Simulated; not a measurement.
FH$_{3}$O$_{2}$Si

Input file:

```
crystal:
  periodic: [false, false, false]
  atoms:
    - { symbol: Si, position_ang: [0.0, 0.0, 0.0] }
    - { symbol: H, position_ang: [0.0, 0.0, 1.46] }
    - { symbol: F, position_ang: [1.4994, 0.0, -0.5295] }
    - { symbol: O, position_ang: [-0.7913, 1.3709, -0.5594] }
    - { symbol: H, position_ang: [-1.7491, 1.1401, -0.7818] }
    - { symbol: O, position_ang: [-0.7913, -1.3709, -0.5594] }
    - { symbol: H, position_ang: [-1.2459, -1.8365, 0.2129] }
basis:
  gaussian: { orbitals: def2-SVP }
hamiltonian:
  xc: pbe
  dispersion: d4
relax:
  f_tol: 0.02
  max_steps: 40
output:
  orbitals: {}
```

Launched as:

```sh
dft run input.yaml --threads 1 --pin off --max-ram 2048MiB --backend cpu --events-out ev --progress --plain --runs-dir out
```

The fields are those of the run's last geometry, not of the input's.

The calculation used an electronic-structure code, RKS PBE-D4/def2-SVP.

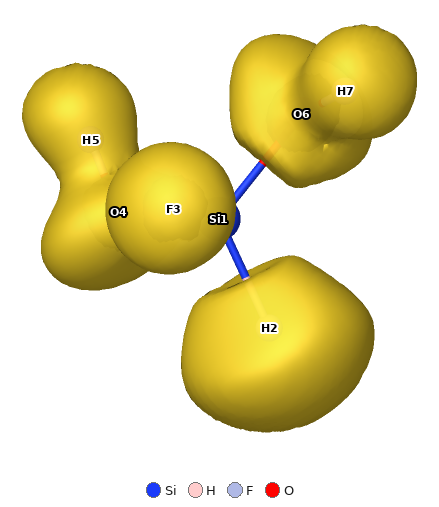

Figure 1. Isosurface of the ELF at 0.75 (yellow), seen at a tilt. Core shells and regions of very low density are left out.

Question: Where are the electrons localised?

Answer: At this value the surface marks out one region around a hydrogen nucleus, one region wrapped around F (its lone pairs, merged into a ring or cap) and two joined regions spread over several atoms (H, O), in which their bonds and any lone pairs are merged. Profiles from the grid: Si–F (1.64 Å): the ELF peaks at about 0.85 in the valence shell of F, 0.6 Å from its nucleus, and is about 0.50 at the midpoint. Si–O (1.65 Å): the ELF peaks at about 0.90 between the atoms: a polar covalent bond.

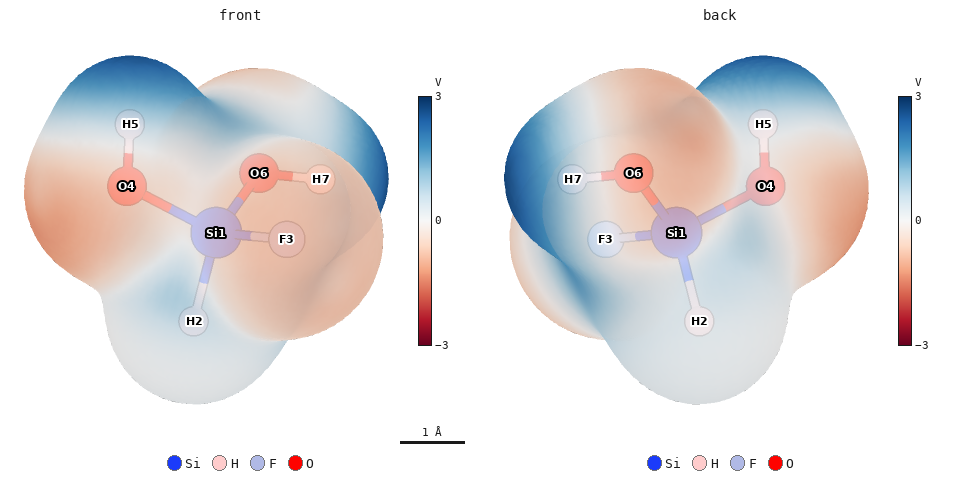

Figure 2. The electrostatic potential painted on the density surface at 0.002 e/bohr³, seen from the front and from behind; red is negative and blue positive.

Question: Describe the electrostatic potential map.

Answer: The most negative region (about −1.3 V) lies over O4, the most positive (about +2.7 V) over H7. O4 is a likely acceptor of a hydrogen bond.

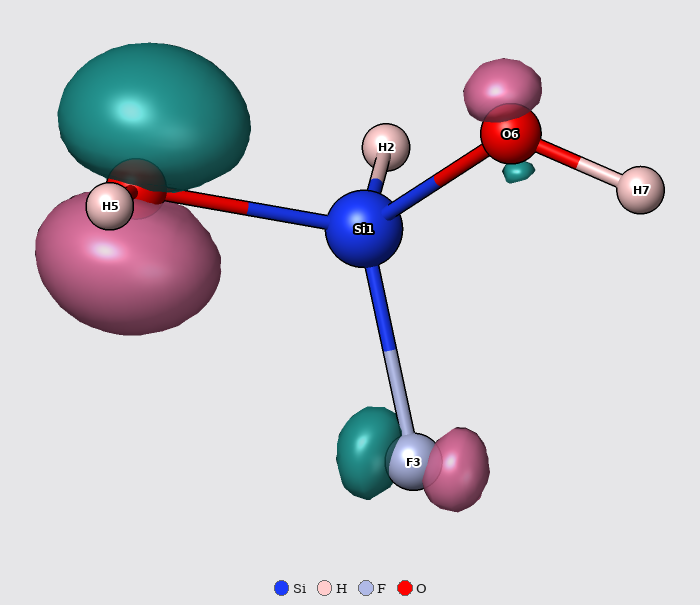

Figure 3. The HOMO−1 at ±0.3 Å⁻³ᐟ² (teal and pink are the two phases), seen from one side.

Question: Describe this orbital and give its energy.

Answer: By Hirshfeld shares it lies mainly on O4 (about 70 %) and F3 (about 10 %); largely a lone pair of O4. Its energy is −7.70 eV.

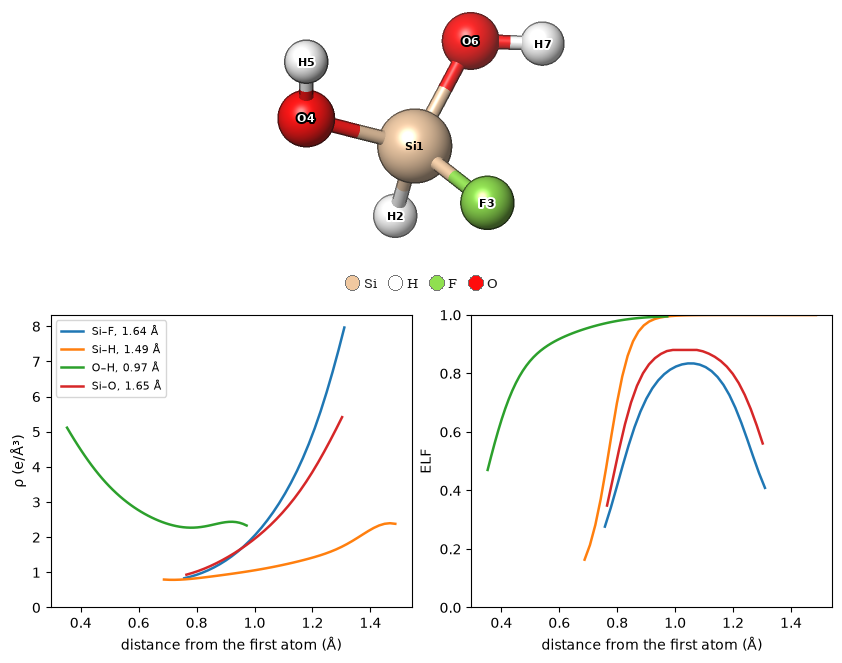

Figure 4. Total electron density and ELF along straight lines between neighbouring atoms. The curves leave out the atomic cores. The structure is drawn too.

Question: Compare the contacts.

Answer: Si–F (1.64 Å): the density is about 0.99 e/Å³ at the midpoint; the ELF peaks at about 0.85 in the valence shell of F, 0.6 Å from its nucleus, and is about 0.50 at the midpoint.
Si–H (1.49 Å): ρ is about 0.79 e/Å³ halfway; the ELF climbs to about 1 towards the hydrogen, as it does in any bond to H.
O–H (0.97 Å): the density is about 3.6 e/Å³ at the midpoint; the ELF climbs to about 1 towards the hydrogen: an ordinary covalent bond to hydrogen.
Si–O (1.65 Å): the density is about 1.1 e/Å³ at the midpoint; the ELF peaks at about 0.90 between the atoms; a shared but strongly polarised pair.

Run time: the PBE-D4/def2-SVP relaxation behind this (7 atoms in its input) took 32 s of wall time on one thread of Arm Neoverse V1, with a peak memory of 0.13 GiB. The host was shared with other jobs. The program was a development build.
